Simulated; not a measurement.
**From PBE to G0W0: GaN (honeycomb monolayer)**

Aim: the quasiparticle gap of GaN (honeycomb monolayer), starting from PBE.

Calculated with an electronic-structure code; PBE, then G0W0 on it, plane waves, PAW.

## (1) Set-up

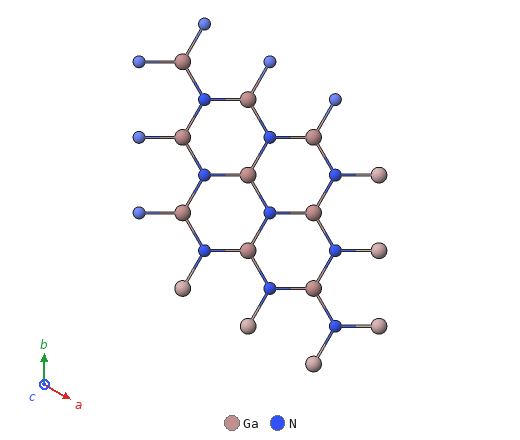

The cell as given, from above (gallium pink, nitrogen blue). 3×3×1 cells are drawn. Some periodic images of atoms are drawn too.

The cell holds 2 atoms: 1 Ga and 1 N. Cell: a = 3.207 Å, b = 3.207 Å, c = 23.200 Å, α = 90.0°, β = 90.0°, γ = 120.0°. Vacuum lies along c.

The structure was relaxed with PBE-D3(BJ). The runs that relaxed it are not among those shown. The Coulomb interaction is cut off across the vacuum.

## (2) Bands along the symmetry lines

Levels along a band path, at the cheap level, show where the edges lie and whether the meshes to come will hold them.

This step: DFT, PBE, plane waves, PAW; PAW set soft_1.

The input, input.yaml:

```yaml
crystal:
  lattice:
    - [3.2065914218, 0.0, 0.0]
    - [-1.6032957109, 2.7769896309, 0.0]
    - [0.0, 0.0, 23.2]
  atoms:
    - { symbol: Ga, position: [0.3333333333, 0.6666666667, 0.5] }
    - { symbol: "N", position: [0.6666666667, 0.3333333333, 0.5] }
  periodic: [true, true, false]
kpoints:
  mp_grid: { grid: [9, 9, 1] }
  band_path:
    path:
      - [0, 0, 0]
      - [0.5, 0, 0]
      - [0.3333333333333, 0.3333333333333, 0]
      - [0, 0, 0]
    npoints: 10
hamiltonian:
  xc: pbe
  pseudopotentials: { kind: paw, paw: { folder: soft_1 } }
scf:
  occupations: { method: fermi_dirac, width: 0.02 }
  n_extra_bands: 4
output:
  eigenvalues: true
  write_density: true
  write_potential: true
  elf: true
  volumetric_format: npy
```

On the command line:

```console
dft run input.yaml --threads 4 --pin off --max-ram 17510MiB --backend cpu --events-out ev --progress --plain --runs-dir out
```

Numbers of over 12 decimals in the logs are rounded to 6 here.

The program printed:

```text
scf.n_extra_bands = 4 over 9 filled bands (N_el = 18.0): the run solves 13 bands
Engine: dft, aarch64-unknown-linux-gnu
Pseudopotentials: kind: paw
Pseudopotential: Ga, paw, valence charge 13, recommended cutoff 420 eV (normal), soft_1/Ga.paw
Pseudopotential: N, paw, valence charge 5, recommended cutoff 420 eV (normal), soft_1/N.paw
Functional definition: PBE
  parameter kappa = 0.804
  parameter beta = 0.066725
  exchange = pbe_x(kappa = kappa, mu = beta*pi^2/3)
  correlation = pbe_c(beta = beta)
Crystal: 2 atoms, lattice volume = 206.588 Å³
Basis set: ecut = 420 eV, 4085 PW (Γ)
Bands: 13, of which v1, the nominal top of the filled ones, is band 9 counted from 1 (8 counted from 0)
Symmetry: 12 space group operations
Space group: P-6m2 (ITA 187), of the structure as read, at distance tolerance 5.9e-5 Å
k-points: 12 of 81 (time reversal used)
Non-local potential: Ga, projectors of the file, l = 0: 2, l = 1: 2, l = 2: 3, l = 3: 1
Non-local potential: N, projectors of the file, l = 0: 2, l = 1: 2, l = 2: 1
PAW form: soft (Blöchl's): semilocal exchange-correlation on the pseudo side does not see the compensation charge
PAW one-centre angular grid: Ga, 590 points (default); XC on 64 Gauss nodes
PAW one-centre angular grid: N, 110 points (default); XC on 64 Gauss nodes
Initial density: superposition of atomic densities (neutral atoms: chi_scale 0, normalization atom)
Initial wavefunctions: pseudopotential atomic-orbital guess
Functional: x = pbe(κ = 0.804, μ = 0.219515), c = pbe(β = 0.066725)
SCF iter   1: F=—  HF=-4170.036304 eV  |F-HF|=—  |Δ(HF+E_count)|=         —  Δρ=6.18e-2  dr2=1.02e1  ethr=3.10e-3  ⟨swp⟩=8.3  Hψ=1279  notcnv=0
preconditioner: auto → none  [insulator: Δε(μ)=4.347 eV  Ē_g=16.962 eV  σ=0.020 eV  W_gap=1.00  n_scr=12 (ndim 8)  ℏωp=11.0 eV  f_vac=0.785  D(μ)=0.00/eV (n_scr^D=0)  ε∞_Penn≈1.4]
SCF iter   2: F=—  HF=-4168.235744 eV  |F-HF|=—  |Δ(HF+E_count)|=    1.80e0  Δρ=4.73e-2  dr2=4.02e0  ethr=3.10e-3  ⟨swp⟩=4.2  Hψ=526  notcnv=0
SCF iter   3: F=—  HF=-4167.226125 eV  |F-HF|=—  |Δ(HF+E_count)|=    1.01e0  Δρ=9.69e-3  dr2=1.15e-1  ethr=3.10e-3  ⟨swp⟩=3.0  Hψ=454  notcnv=0
SCF iter   4: F=—  HF=-4167.228035 eV  |F-HF|=—  |Δ(HF+E_count)|=   1.91e-3  Δρ=3.92e-3  dr2=2.84e-2  ethr=6.42e-4  ⟨swp⟩=4.3  Hψ=416  notcnv=0
SCF iter   5: F=—  HF=-4167.213113 eV  |F-HF|=—  |Δ(HF+E_count)|=   1.49e-2  Δρ=1.33e-3  dr2=5.19e-3  ethr=1.58e-4  ⟨swp⟩=3.1  Hψ=366  notcnv=0
SCF iter   6: F=—  HF=-4167.211721 eV  |F-HF|=—  |Δ(HF+E_count)|=   1.39e-3  Δρ=6.66e-4  dr2=1.08e-3  ethr=2.89e-5  ⟨swp⟩=3.2  Hψ=274  notcnv=0
SCF iter   7: F=—  HF=-4167.211431 eV  |F-HF|=—  |Δ(HF+E_count)|=   2.90e-4  Δρ=1.37e-4  dr2=3.87e-5  ethr=5.99e-6  ⟨swp⟩=3.5  Hψ=349  notcnv=0
SCF iter   8: F=—  HF=-4167.211408 eV  |F-HF|=—  |Δ(HF+E_count)|=   2.29e-5  Δρ=1.72e-5  dr2=3.73e-7  ethr=2.15e-7  ⟨swp⟩=3.4  Hψ=309  notcnv=0
SCF iter   9: F=-4167.211408 eV  HF=-4167.211408 eV  |F-HF|=3.77e-8  |Δ(HF+E_count)|=   1.64e-7  Δρ=4.74e-6  dr2=4.20e-8  ethr=5.56e-10  ⟨swp⟩=6.2  Hψ=875  notcnv=0
SCF 1 converged in 9 iterations: F = -4167.211408 eV  dr2 = 4.20e-8
  greatest PAW one-centre occupation: 0.996 electrons in one spin orbital (limit 2), on the Ga atom at site 0 (counted from 0), in its partial waves of l = 2
NSCF: frozen V_eff on 31 k-points
WARN: The output density's exchange-correlation potential varies sharply where the density is thin. Do not read a vacuum level from v_tot or v_xc, or from such a field of the output density. On a cell that repeats whose density bears no net charge and no dipole along the vacuum's axis use v_es (v_loc + v_h of the components); under efield.dipole_correction with no amplitude use v_es + v_field, which holds any externa [...]
SCF converged after 9 iterations
Free energy (F): -4167.211408 eV
Harris-Foulkes:  -4167.211408 eV  (|F-HF|=3.77e-8)
Internal energy: -4167.211408 eV  (E = F + TS)
E sigma→0 (E₀):  -4167.211408 eV
Fermi energy:    -4.192019 eV
--- Per-component energies (eV) ---
  E_band       = -269.224779
  E_kinetic    = 238.440777
  E_local      = -18844.437116  (includes V_loc(G=0)·N_el)
  E_nonlocal   = -55.978670
  E_hartree    = 9477.067404
  E_xc         = -121.274076
  E_vxc        = -129.315216  (∫ρ·V_xc dr)
  E_paw        = -2122.313540  (= ΣΔE_a)
  E_vpaw       = -432.066885  (= ΣTr[D̂ρ^β])
  E_aug_tail   = 0.000673  (compensation charges beyond the density's cutoff)
  E_ewald      = 7261.283140
  E_smearing   = -0.000000  (= −TS)
  E_closure    = 0.000000  (closes the sum)
  Σ components = -4167.211408   (vs F -4167.211408, Δ=0.00e0)
--- Band table (eV; the first three rows and the last of 12) ---
  k-point 0: bands = [... 5 lower, -17.7452, -7.8756, -5.5781, -5.5781, -3.1057, -0.5216 (-0.5253°), -0.1329, 0.6283]
  k-point 1: bands = [... 5 lower, -17.6784, -7.6812, -6.5837, -5.8239, -2.3939, -0.3555 (-0.3580°), 0.1728, 0.8225]
  k-point 2: bands = [... 5 lower, -17.4604, -8.3486, -7.1358, -6.3935, -1.3502, 0.0024 (0.0020°), 0.9465, 1.3664]
  k-point 11: bands = [... 5 lower, -16.2070, -10.8450, -9.5479, -5.2922, -0.2078, 2.1296, 3.5938, 4.0741]
  ° read free of the cell's end (the report's vacuum.weakly_bound_levels)
```

Wall time 1.8 s (4 threads of Arm Neoverse V2, shared host); peak memory 0.4 GiB.

Numbers from this step:

- filled bands: 9
- gap: 2.186 eV
- valence top at: K
- conduction bottom at: Γ
- least direct gap: 2.472 eV
- cell height: 23.2 Å
- thickness between outer atoms: 0 Å
- ionisation potential (top face): 5.292 eV
- electron affinity (top face): 3.106 eV

The gap is indirect, with the least direct gap 0.29 eV higher.

The electronic bands at the labelled points (eV, zero at the top of the highest nominally filled band):

```csv
point,band 6,band 7,band 8,band 9,band 10,band 11,band 12,band 13
Γ,-12.45,-2.58,-0.29,-0.29,2.19,4.77,5.16,5.92
M,-11.28,-6.08,-2.08,-0.34,4.78,5.27,8.27,9.25
K,-10.91,-5.55,-4.26,0.00,5.08,7.42,8.89,9.37
Γ,-12.45,-2.58,-0.29,-0.29,2.19,4.77,5.16,5.92
```

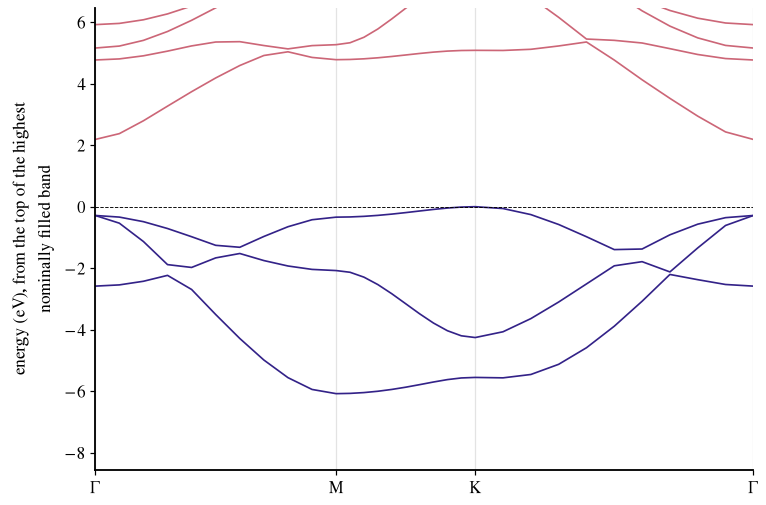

Electronic bands along the path; lines of filled and empty bands in two colours.

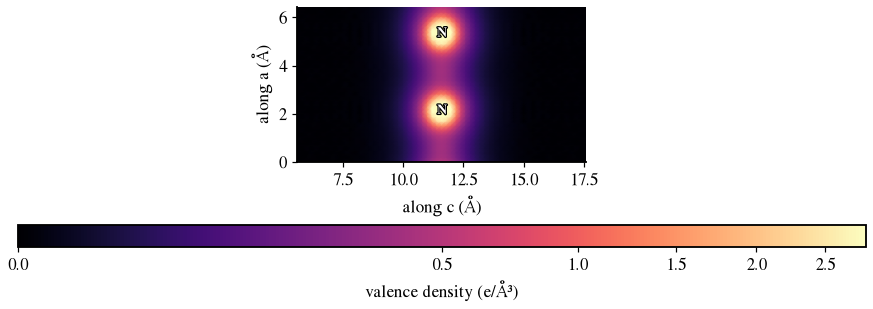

Valence density in the ca plane at fractional y = 0.333, with atoms of N within 0.2 Å of it. It is the smooth field of the valence electrons, not physical close to the nuclei. The colour scale is stretched toward low values. The far vacuum is left out of the map.

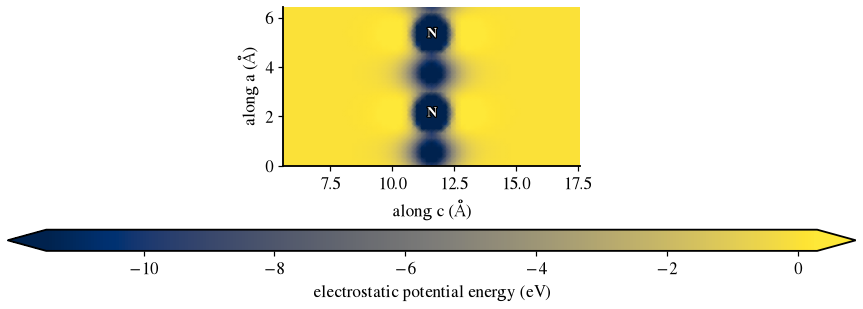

Electrostatic potential energy in the ca plane at fractional y = 0.333, with atoms of N within 0.2 Å of it. With pseudopotentials it is smooth inside the atoms' cores, unlike the true potential. The far vacuum is left out of the map.

## (3) One-shot GW

Now the one-shot GW correction: screening in the RPA, then the self-energy of the levels asked for. This step takes PAW set soft_1 files.

This step: G0W0 on PBE, plane waves, PAW; PAW set soft_1.

input.yaml, the sections that differ from step 2:

```yaml
kpoints:
  mp_grid: { grid: [6, 6, 1] }
scf:
  occupations: { method: fixed }
  convergence: { dr2_threshold: 1.0e-10 }
gw:
  n_empty_bands: 245
  ecut_chi: 65.0
  qp_bands: [v2, c2]
  qp_kpoints: band_edges
  screening: { model: contour_deformation }
# crystal, hamiltonian: as in step 2
# output: removed
```

The program printed:

```text
[...]
Crystal: 2 atoms, lattice volume = 206.588 Å³
Basis set: ecut = 420 eV, 4085 PW (Γ)
Bands: 13, of which v1, the nominal top of the filled ones, is band 9 counted from 1 (8 counted from 0)
Symmetry: 12 space group operations
[...]
k-points: 7 of 36 (time reversal used)
[...]
SCF iter   1: F=—  HF=-4170.036658 eV  |F-HF|=—  |Δ(HF+E_count)|=         —  Δρ=6.18e-2  dr2=1.02e1  ethr=3.10e-3  ⟨swp⟩=6.1  Hψ=542  notcnv=0  defer=14
[...]
SCF iter  11: F=-4167.207584 eV  HF=-4167.207584 eV  |F-HF|=6.00e-11  |Δ(HF+E_count)|=  7.42e-10  Δρ=2.09e-7  dr2=7.77e-11  ethr=1.00e-12  ⟨swp⟩=9.0  Hψ=626  notcnv=0
SCF 1 converged in 11 iterations: F = -4167.207584 eV  dr2 = 7.77e-11
[...]
NSCF: frozen V_eff on 7 k-points
G₀W₀ screening: q 1/7
[... further progress lines ...]
SCF converged after 11 iterations
Free energy (F): -4167.207584 eV
[...]
Internal energy: -4167.207584 eV  (E = F + TS)
E sigma→0 (E₀):  -4167.207584 eV
Fermi energy:    -5.287048 eV
[...]
--- Band table (eV; the first three rows and the last of 7) ---
  k-point 0: bands = [... 5 lower, -17.7423, -7.8718, -5.5716, -5.5716, -3.1024, -0.5201 (-0.5238°), -0.1319, 0.6289]
  k-point 1: bands = [... 5 lower, -17.5875, -7.4429, -7.4367, -6.0818, -1.8606, -0.1747 (-0.1761°), 0.5206, 1.0561]
  k-point 2: bands = [... 5 lower, -17.0615, -10.0521, -6.9670, -6.3722, -0.4696, 0.0059, 1.8253, 2.2726]
  k-point 6: bands = [... 5 lower, -16.2023, -10.8404, -9.5425, -5.2870, -0.2061, 2.1340, 3.5956, 4.0779]
  ° read free of the cell's end (the report's vacuum.weakly_bound_levels)
--- G₀W₀: contour deformation, 6 samples at zero and on the imaginary axis and 3 off it, 36 q-points, 245 empty bands' worth ---
  eigenvalues of the whole cell's RPA ε∞ on this k-mesh (on a slab, of 1 + 4πα/V) = 1.1017, 1.8314, 1.8314; static W/v taken at q = 0 is 0.707615
  gw.qp_kpoints: band_edges: 7 of 7 stored k-points solved, in 1 pass; an edge of the gap read off the rows below is read off those points alone
  `?` marks the rows in doubt; gw_qp.tsv's column doubts and the gw_qp event give each row's grounds
    ik  band        ε_KS         Σx   Σc(E_QP)       V_xc       Z   E_QP_lin       E_QP  E_QP is
     0     8     -5.5716   -24.4921     2.9801   -20.6688  0.7523    -6.4352    -6.4148  root
     0     9     -5.5716   -24.4921     2.9801   -20.6688  0.7523    -6.4352    -6.4148  root
     0    10     -3.1024    -8.5962    -2.8082   -12.4582  0.8033    -2.0179    -2.0486  root
     0    11     -0.5201    -2.1763    -1.3745    -4.0969  0.8656     0.0291     0.0260  root
     1     8     -7.4367   -23.2496     3.1584   -19.1080  0.7373    -8.4545    -8.4199  root
     1     9     -6.0818   -23.7879     3.0714   -19.8436  0.7484    -6.9776    -6.9546  root
     1    10     -1.8606    -7.9888    -2.6612   -11.6827  0.8003    -0.7969    -0.8279  root
     1    11     -0.1747    -3.1231    -1.7179    -5.5505  0.8458     0.5426     0.5347  root
     2     8     -6.9670   -22.6319     3.2578   -18.4752  0.7400    -7.8922    -7.8659  root
     2     9     -6.3722   -19.1472     3.1779   -14.9297  0.7290    -7.4524    -7.4117  root
     2    10     -0.4696    -7.7432    -3.2258   -12.1067  0.7907     0.7116     0.6681  root
     2    11      0.0059    -5.8368    -2.9098    -9.7644  0.7903     1.0565     1.0238  root
     3     8     -7.3636   -22.0912     3.3408   -17.8521  0.7363    -8.2891    -8.2619  root
     3     9     -5.6278   -20.4818     3.1514   -16.4098  0.7328    -6.5767    -6.5485  root
     3    10     -0.5097    -5.2783    -3.1908    -9.3604  0.7966     0.4054     0.3816  root
     3    11     -0.0202    -9.1555    -3.6387   -14.0518  0.7843     1.2933     1.2374  root
     4     8     -7.2092   -22.3245     3.2390   -18.1450  0.7381    -8.1802    -8.1496  root
     4     9     -6.6835   -18.7452     3.2293   -14.4402  0.7260    -7.8056    -7.7593  root
     4    10     -0.5209    -6.7730    -2.8674   -10.6783  0.7962     0.5519     0.5170  root
     4    11      0.1198    -5.3251    -2.6206    -8.9371  0.7988     1.1408     1.1112  root
     5     8     -8.2949   -21.2707     3.4750   -16.8234  0.7245    -9.3052    -9.2672  root
     5     9     -5.6766   -20.2897     3.1248   -16.2312  0.7331    -6.6396    -6.6103  root
     5    10     -0.2267    -5.6156    -3.2398    -9.8199  0.7897     0.7670     0.7377  root
     5    11      0.9468    -8.4488    -3.6581   -13.3892  0.7668     2.2938     2.2292  root
     6     8     -9.5425   -20.1224     3.8321   -15.2756  0.6998   -10.6085   -10.5571  root
     6     9     -5.2870   -21.1011     3.1310   -17.1124  0.7339    -6.1680    -6.1447  root
     6    10     -0.2061    -5.2417    -3.4734    -9.6645  0.7885     0.7716     0.7434  root
     6    11      2.1340    -9.4711    -4.3544   -15.2785  0.7390     3.7297     3.5870  root ?
```

Elapsed: 30 s, on 4 threads; peak memory 1.5 GiB.

Numbers from this step:

```
bands summed                                 : 254
plane waves in the screening matrix          : 235
q-points in the mesh                         : 36
G0W0 gap on the mesh                         : 4.096 eV
k of the valence top                         : 0.3333, 0.3333, 0
k of the conduction bottom                   : 0, 0, 0
starting gap on the mesh                     : 2.185 eV
Z at the valence top                         : 0.7339
Z at the conduction bottom                   : 0.8033
least direct G0W0 gap on the computed points : 4.366 eV
```

The gap on the mesh goes from 2.18 eV to 4.10 eV, a correction of +1.91 eV. Between the two edge states, bare exchange in place of the xc potential would open the gap by 7.85 eV, and correlation takes back 5.94 eV.

(Continued in part 2 of 2.)

[Paths, hosts, dates, memory and timing lines, banners, echoed tables and standing remarks are left out of the program output.]

[Logs are printed without paths, hosts, clocks, repeated set-up lines and the standing remarks that a program may print on its own settings, such as how far it seeks lower states.]

[Runs of the session that timed out or met a known fault of the program may be left out.]

[Cells called generated may have been cut or substituted from an entry of the Crystallography Open Database or the Materials Project.]

[Hosts, paths, dates, database ids (printed as entryN), source tags and the programs' standing remarks are cut or masked in the printed files.]
